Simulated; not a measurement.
# 1T-BiTeBr monolayer from above and from the side

1T-BiTeBr monolayer; a = 4.271 Å in the plane. The picture shows the structure after relaxing cell and atoms with PBE with D3(BJ) dispersion.

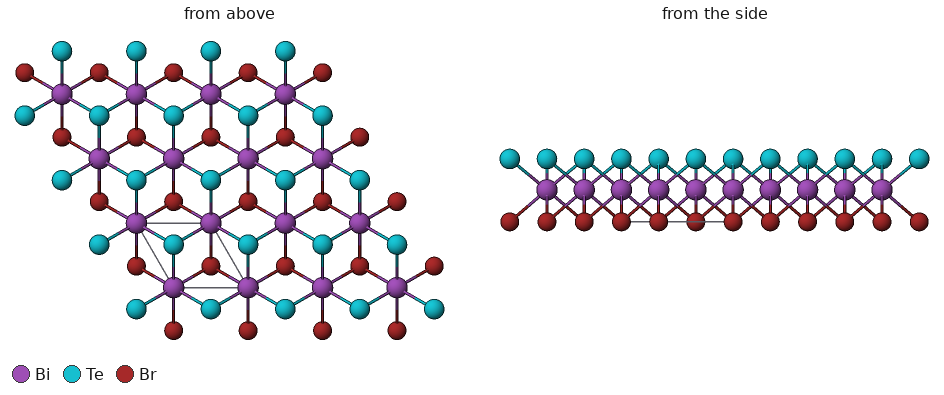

From bottom to top the planes hold Br, Bi, Te, and the layer measures 3.61 Å from the lowest to the highest nuclei. Each Bi has three Te and three Br neighbours, 3.04–3.07 Å away, at the corners of an octahedron. Seen from above, the upper and lower neighbours of Bi show at different places, turned by about 60°, which tells the octahedron from a prism.

Measured cost: 98 s on 2 threads of Arm Neoverse V2, shared host (cell relaxation, PBE-D3(BJ), BiTeBr, 3 atoms, k-mesh 12×12×1, cutoff 420 eV).
